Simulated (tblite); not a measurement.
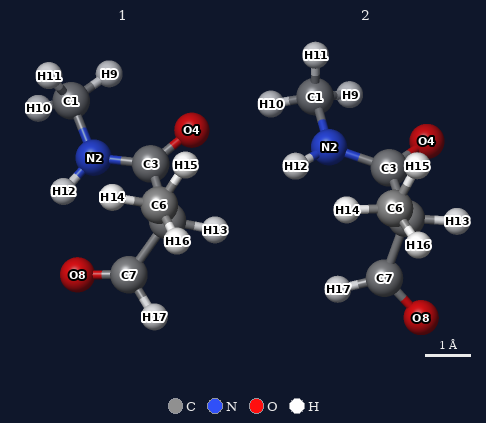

Two geometries of C$_{5}$H$_{9}$NO$_{2}$ (charge +1, multiplicity 2), drawn at one scale. One is the start of a relaxation, the other its converged end. A ball-and-stick model, seen from a free direction.

Level of theory: GFN2-xTB geometry optimisation, gas phase (tblite 0.8.0). 

> Which one is relaxed?

Structure 1 is the relaxed one. The largest move after the best rigid fit is that of an O atom, 2.43 Å. Largest moves by element: O 2.43 Å, H 1.52 Å, N 0.46 Å, C 0.31 Å. Some distances before and after: C–C 1.476 → 1.570 Å, C–N 1.417 → 1.329 Å, C–O 1.259 → 1.204 Å, C–H 1.132 → 1.094 Å. Bond angles that change, for instance: C–C–H 124.1° → 110.6°, N–C–O 117.1° → 127.4°, C–C–O 119.0° → 127.2°. Groups turn about C–C by about 160°, C–C by about 35°. After 222 geometry steps the energy has fallen by 20.4 kcal/mol.

The GFN2-xTB geometry optimisation behind this (17 atoms in its input) took 1.2 s (wall time) on one thread of Arm Neoverse V2, with a peak memory of 0.18 GiB. The host was shared with other jobs, which can slow a run.
